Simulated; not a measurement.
## Geometry relaxation, with input and output: C2H7NSi (charge −1) (part 1 of 2)

- system: C2H7NSi, charge −1, multiplicity 2
- method: PBE0/def2-SVP, UKS

The geometry comes from this level: PBE0-D4/def2-TZVP. Figures and captions count atoms from 1; the log counts them from 0 in places.

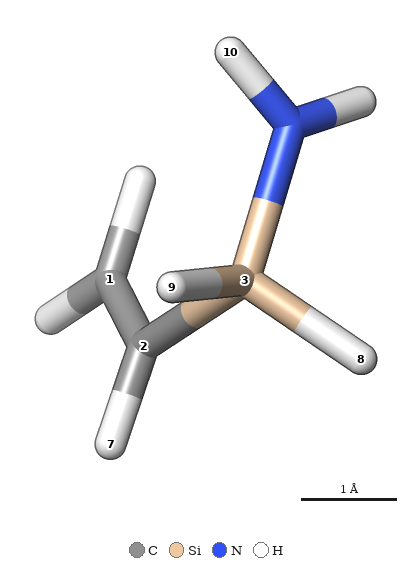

**Figure 1.** The starting structure (stick view, seen at a tilt; atoms are numbered from 1 in the order of the input).

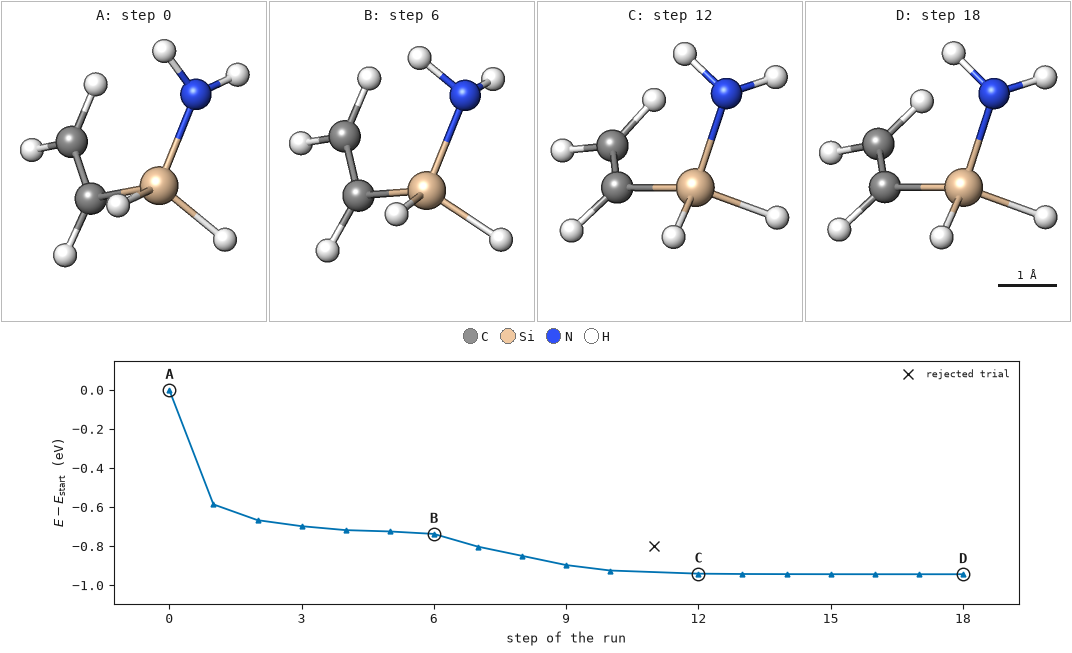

**Figure 2.** Frames of the relaxation (ball-and-stick view, seen at a tilt) above the curves, on which the letters mark them (the first geometry is step 0 here and step 1 in the log).

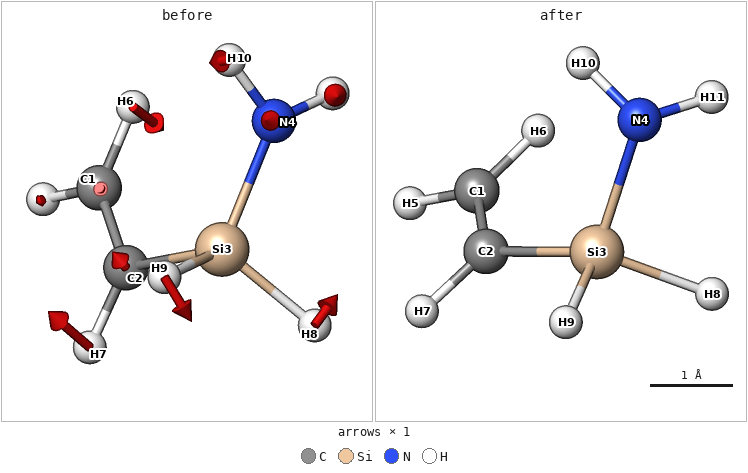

**Figure 3.** Before (left) and after (right) the relaxation, at one scale (ball-and-stick view, seen at a tilt). The red arrows give the displacements, at true length. After 18 geometry steps the energy has fallen by 0.943 eV. The largest force component goes from 4.2 to 0.0053 eV/Å. The line search rejected the trial step at point 11 (counted from 0) and went back. H7 moves most after the best rigid fit: 0.88 Å. By element the largest moves are H 0.88 Å, N 0.33 Å, C 0.33 Å, Si 0.07 Å. Among the contacts that change: C1–C2 1.330 → 1.419 Å, Si3–N4 1.715 → 1.791 Å, C2–Si3 1.865 → 1.799 Å, Si3–H8 1.488 → 1.553 Å. Among the angles that change: C2–Si3–H8 108.4° → 122.8°, N4–Si3–H8 107.9° → 95.9°, Si3–N4–H10 121.5° → 110.7°. (Atoms are counted from 1 in the order of the input.)

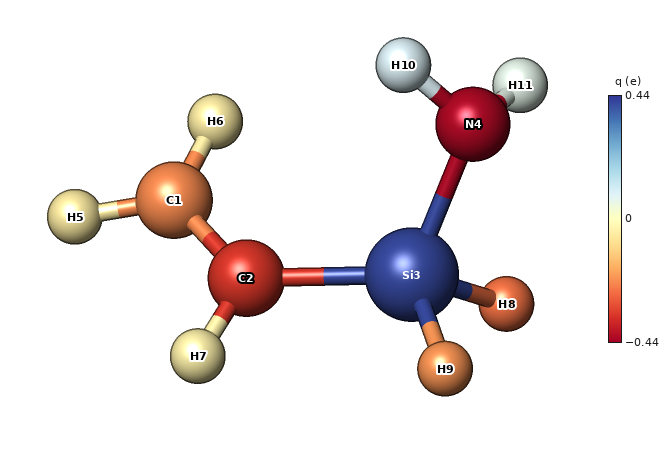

**Figure 4.** Mulliken charges, as the colour of each atom (ball-and-stick view, seen at a tilt; atoms are numbered from 1 in the order of the input). By element: C −0.34 to −0.22, Si +0.41, N −0.42 and H −0.25 to +0.09 e.

The input and output of the run follow.

Input file
```yaml
crystal:
  periodic: [false, false, false]
  atoms:
    - {symbol: C, position_ang: [-0.676100, 1.337000, -0.945000]}
    - {symbol: C, position_ang: [0.089300, 1.208600, 0.135100]}
    - {symbol: Si, position_ang: [0.596500, -0.444500, 0.832600]}
    - {symbol: N, position_ang: [0.002900, -1.803700, -0.028600]}
    - {symbol: H, position_ang: [-0.967100, 2.304600, -1.344700]}
    - {symbol: H, position_ang: [-1.046800, 0.465600, -1.479100]}
    - {symbol: H, position_ang: [0.433000, 2.116700, 0.631600]}
    - {symbol: H, position_ang: [0.099500, -0.536600, 2.232600]}
    - {symbol: H, position_ang: [2.083200, -0.516700, 0.836000]}
    - {symbol: H, position_ang: [0.404900, -2.086000, -0.906300]}
    - {symbol: H, position_ang: [-0.953800, -2.102100, 0.056300]}
basis:
  gaussian:
    orbitals: def2-SVP
relax: {}
total_charge: -1
hamiltonian:
  xc: pbe0
magnetization:
  spin_polarized: true
  initial_magnetization: 1
```

Launched with:
```bash
dft run run.yaml --threads 1 --pin off --max-ram 3480MiB --events-out events.jsonl --progress --plain --runs-dir runs
```

Log
```
The last accepted step is kept in runs//last_step.txt (removed where the run ends without a failure and the disk answers)
Functional definition: PBE0
  name "PBE0"
  parameter a = 0.25
  parameter kappa = 0.804
  parameter beta = 0.06672455060314922
  exchange = (1 - a)*pbe_x(kappa = kappa, mu = beta*pi^2/3) + a*exact_x
  correlation = pbe_c(beta = beta)
1049 factors; integrals over basis functions are off by at most 6.2e-4 eV
mean field evaluation 1: about -11534.7042 eV, gradient 3.4e1 eV
mean field evaluation 2: about -11524.1115 eV, gradient 5.1e1 eV
mean field evaluation 4: about -11540.5262 eV, gradient 3.3e0 eV
mean field evaluation 8: about -11540.6092 eV, gradient 2.2e-1 eV
mean field evaluation 16: about -11540.6098 eV, gradient 2.1e-4 eV
mean field evaluation 32: about -11540.4942 eV, gradient 8.3e-1 eV
mean field -11540.60980354 eV, -424.1095877740 hartree, gradient 9.0e-7 eV, S^2 0.752743; 3 other end points of the search recorded, 0 dependent functions left out
the calculation of the forces begins
reference -11540.60983235 eV, -424.1095888324 hartree; 21, 20 occupied and 74, 75 virtual orbitals, 1049 factors
relax step   1: F+E_penalty+E_count = -11540.60980354 eV  Δ(F+E_penalty+E_count) = +0.000e0 eV  max|allowed force component| = 4.170e0 eV/Å  Δτ_max = 0.0000 Å  (93 SCF iters, accepted)
these checks for a lower state are left out or cut short: starts, cluster_reference, orbital_swaps, neighbouring_geometries, increment
1049 factors; integrals over basis functions are off by at most 6.6e-4 eV
mean field -11541.19539097 eV, -424.1311077148 hartree, gradient 1.6e-5 eV, S^2 0.753299; 0 other end points of the search recorded, 0 dependent functions left out
[... from here on the field's lines of each further geometry are left out, up to the last ...]
relax step   2: F+E_penalty+E_count = -11541.19539097 eV  Δ(F+E_penalty+E_count) = -5.856e-1 eV  max|allowed force component| = 1.330e0 eV/Å  Δτ_max = 0.1958 Å  (32 SCF iters, accepted)
relax step   3: F+E_penalty+E_count = -11541.27608167 eV  Δ(F+E_penalty+E_count) = -8.069e-2 eV  max|allowed force component| = 7.548e-1 eV/Å  Δτ_max = 0.0823 Å  (32 SCF iters, accepted)
relax step   4: F+E_penalty+E_count = -11541.30699183 eV  Δ(F+E_penalty+E_count) = -3.091e-2 eV  max|allowed force component| = 4.518e-1 eV/Å  Δτ_max = 0.0755 Å  (32 SCF iters, accepted)
relax step   5: F+E_penalty+E_count = -11541.32712462 eV  Δ(F+E_penalty+E_count) = -2.013e-2 eV  max|allowed force component| = 1.360e-1 eV/Å  Δτ_max = 0.1064 Å  (33 SCF iters, accepted)
relax step   6: F+E_penalty+E_count = -11541.33394711 eV  Δ(F+E_penalty+E_count) = -6.822e-3 eV  max|allowed force component| = 1.123e-1 eV/Å  Δτ_max = 0.0375 Å  (32 SCF iters, accepted)
relax step   7: F+E_penalty+E_count = -11541.34656514 eV  Δ(F+E_penalty+E_count) = -1.262e-2 eV  max|allowed force component| = 1.625e-1 eV/Å  Δτ_max = 0.0580 Å  (33 SCF iters, accepted)
relax step   8: F+E_penalty+E_count = -11541.41178144 eV  Δ(F+E_penalty+E_count) = -6.522e-2 eV  max|allowed force component| = 3.410e-1 eV/Å  Δτ_max = 0.2000 Å  (31 SCF iters, accepted)
relax step   9: F+E_penalty+E_count = -11541.45879330 eV  Δ(F+E_penalty+E_count) = -4.701e-2 eV  max|allowed force component| = 2.110e-1 eV/Å  Δτ_max = 0.1241 Å  (32 SCF iters, accepted)
relax step  10: F+E_penalty+E_count = -11541.50599092 eV  Δ(F+E_penalty+E_count) = -4.720e-2 eV  max|allowed force component| = 5.629e-1 eV/Å  Δτ_max = 0.1954 Å  (31 SCF iters, accepted)
relax step  11: F+E_penalty+E_count = -11541.53388035 eV  Δ(F+E_penalty+E_count) = -2.789e-2 eV  max|allowed force component| = 3.075e-1 eV/Å  Δτ_max = 0.1997 Å  (32 SCF iters, accepted)
relax step  12: F+E_penalty+E_count = -11541.40747384 eV  Δ(F+E_penalty+E_count) = +1.264e-1 eV  max|allowed force component| = 9.183e-1 eV/Å  Δτ_max = 0.1843 Å  (32 SCF iters, rejected (line search))
relax step  13: F+E_penalty+E_count = -11541.55004067 eV  Δ(F+E_penalty+E_count) = -1.616e-2 eV  max|allowed force component| = 1.011e-1 eV/Å  Δτ_max = 0.0898 Å  (32 SCF iters, accepted)
relax step  14: F+E_penalty+E_count = -11541.55171322 eV  Δ(F+E_penalty+E_count) = -1.673e-3 eV  max|allowed force component| = 4.230e-2 eV/Å  Δτ_max = 0.0316 Å  (30 SCF iters, accepted)
relax step  15: F+E_penalty+E_count = -11541.55239293 eV  Δ(F+E_penalty+E_count) = -6.797e-4 eV  max|allowed force component| = 4.835e-2 eV/Å  Δτ_max = 0.0246 Å  (30 SCF iters, accepted)
relax step  16: F+E_penalty+E_count = -11541.55275146 eV  Δ(F+E_penalty+E_count) = -3.585e-4 eV  max|allowed force component| = 3.007e-2 eV/Å  Δτ_max = 0.0202 Å  (31 SCF iters, accepted)
relax step  17: F+E_penalty+E_count = -11541.55287453 eV  Δ(F+E_penalty+E_count) = -1.231e-4 eV  max|allowed force component| = 1.061e-2 eV/Å  Δτ_max = 0.0120 Å  (28 SCF iters, accepted)
relax step  18: F+E_penalty+E_count = -11541.55293272 eV  Δ(F+E_penalty+E_count) = -5.819e-5 eV  max|allowed force component| = 1.063e-2 eV/Å  Δτ_max = 0.0087 Å  (27 SCF iters, accepted)
the calculation of the forces begins
reference -11541.55297619 eV, -424.1442487295 hartree; 21, 20 occupied and 74, 75 virtual orbitals, 1049 factors
relax step  19: F+E_penalty+E_count = -11541.55294923 eV  Δ(F+E_penalty+E_count) = -1.651e-5 eV  max|allowed force component| = 5.339e-3 eV/Å  Δτ_max = 0.0065 Å  (26 SCF iters, accepted)
1049 factors; integrals over basis functions are off by at most 5.1e-4 eV
mean field evaluation 160: about -11536.8191 eV, gradient 3.1e1 eV
mean field -11541.55294923 eV, -424.1442477385 hartree, gradient 2.3e-5 eV, S^2 0.755092; 1 other end points of the search recorded, 0 dependent functions left out
the calculation of the forces begins
reference -11541.55297619 eV, -424.1442487295 hartree; 21, 20 occupied and 74, 75 virtual orbitals, 1049 factors
Total energy: -11541.55297619 eV, -424.1442487295 hartree
Atom 0 at    -0.851096     1.423056    -0.903263 Å, force     0.002046     0.001323     0.001516 eV/Å
Atom 1 at     0.270322     1.101558    -0.095335 Å, force     0.003419    -0.002170    -0.000178 eV/Å
Atom 2 at     0.554471    -0.399851     0.853864 Å, force    -0.000724     0.005339    -0.000013 eV/Å
Atom 3 at     0.328128    -1.915968    -0.072712 Å, force     0.004635     0.000763    -0.002193 eV/Å
Atom 4 at    -0.984275     2.416491    -1.350128 Å, force    -0.000932    -0.002200    -0.000451 eV/Å
Atom 5 at    -1.657985     0.701585    -1.085828 Å, force     0.000792     0.000584     0.000840 eV/Å
Atom 6 at     1.018959     1.895586     0.052572 Å, force    -0.002570     0.000630     0.000393 eV/Å
Atom 7 at    -0.334212    -0.813903     2.058644 Å, force     0.001261    -0.000947    -0.002371 eV/Å
Atom 8 at     1.943449    -0.334731     1.462058 Å, force    -0.002763    -0.001018    -0.001229 eV/Å
Atom 9 at     0.310079    -1.726882    -1.073735 Å, force    -0.000704     0.000538     0.002190 eV/Å
Atom 10 at    -0.532339    -2.404042     0.174361 Å, force    -0.004460    -0.002842     0.001496 eV/Å
Dipole moment:    -0.090884    -0.367991    -0.164838 e Å
```

Trajectory as extended XYZ (Å, eV, eV/Å), 19 frames, from step=1 to step=19
```
11
Properties=species:S:1:pos:R:3:forces:R:3 step=1 energy=-11540.60980
C    -0.6761    1.3370   -0.9450   -2.8760   0.6595  -4.0454
C     0.0893    1.2086    0.1351    2.9815  -2.1382   4.1698
Si    0.5965   -0.4445    0.8326   -0.6862   3.6594  -0.9468
N     0.0029   -1.8037   -0.0286    0.0465  -1.1535   0.0453
H    -0.9671    2.3046   -1.3447   -0.1914   0.3581  -0.2625
H    -1.0468    0.4656   -1.4791   -0.2200  -0.2766  -0.3149
H     0.4330    2.1167    0.6316    0.2328   0.2615   0.3249
H     0.0995   -0.5366    2.2326    0.1618  -0.7471   0.9276
H     2.0832   -0.5167    0.8360    0.8242  -0.7264   0.4706
H     0.4049   -2.0860   -0.9063    0.0346   0.0575  -0.3031
H    -0.9538   -2.1021    0.0563   -0.3078   0.0459  -0.0656
11
Properties=species:S:1:pos:R:3:forces:R:3 step=2 energy=-11541.19539
C    -0.7313    1.3676   -1.0207   -0.7056   0.1613  -0.9827
C     0.0766    1.2148    0.1134    0.9304  -0.9983   1.2853
Si    0.5988   -0.3840    0.8359    0.0506   1.3296   0.0892
N     0.0324   -1.8048    0.0127   -0.1291  -0.9881  -0.2039
H    -1.0191    2.3473   -1.4148   -0.0169   0.1004  -0.0216
H    -1.1113    0.4990   -1.5691   -0.0344  -0.0648  -0.0486
H     0.4335    2.1192    0.6270    0.0066   0.1180   0.0045
H     0.2198   -0.6730    2.3016   -0.0707   0.0088   0.0614
H     2.1101   -0.6512    0.9757    0.0741   0.0197  -0.0418
H     0.4042   -2.0377   -0.9002   -0.0461   0.1577  -0.0780
H    -0.9482   -2.0544    0.0589   -0.0589   0.1557  -0.0637
11
Properties=species:S:1:pos:R:3:forces:R:3 step=3 energy=-11541.27608
C    -0.7381    1.3351   -1.0269   -0.1094   0.0373  -0.1380
C     0.0901    1.1831    0.1279    0.1531  -0.1109   0.1918
Si    0.6116   -0.3737    0.8569    0.1192   0.2692   0.1590
N     0.0410   -1.8147    0.0219   -0.1340  -0.7548  -0.2255
H    -1.0244    2.3176   -1.4228    0.0224   0.0001   0.0324
H    -1.1203    0.4629   -1.5733    0.0153   0.0040   0.0223
H     0.4449    2.0986    0.6301   -0.0477   0.0571  -0.0735
H     0.2138   -0.6694    2.3274    0.0202   0.0348  -0.0984
H     2.1335   -0.6441    0.9852   -0.1055   0.0503  -0.0021
H     0.3761   -1.9657   -0.9284   -0.0327   0.2096   0.1173
H    -0.9628   -1.9869    0.0226    0.0990   0.2032   0.0146
11
Properties=species:S:1:pos:R:3:forces:R:3 step=4 energy=-11541.30699
C    -0.7510    1.3322   -1.0294   -0.0166  -0.0595   0.0185
C     0.0918    1.1549    0.1172   -0.0767   0.0916  -0.1496
Si    0.6072   -0.3945    0.8523    0.3401   0.1998   0.4518
N     0.0668   -1.8782    0.0536    0.0224  -0.2771   0.0183
H    -1.0150    2.3294   -1.4035   -0.0033  -0.0449  -0.0109
H    -1.1369    0.4733   -1.5940   -0.0143   0.0238  -0.0162
H     0.4391    2.0853    0.5970    0.0448  -0.0536   0.0452
H     0.2144   -0.6793    2.3207   -0.0353   0.0289  -0.0294
H     2.1250   -0.6431    0.9975   -0.0361   0.0567  -0.0178
H     0.3676   -1.9050   -0.9125    0.1118   0.0243  -0.3199
H    -0.9435   -1.9322    0.0215   -0.3368   0.0101   0.0100
```

Timing: the run behind this (11 atoms in its input) needed 1.7 min on one thread of Arm Neoverse V2. The host was shared with other jobs. The program was a development build.
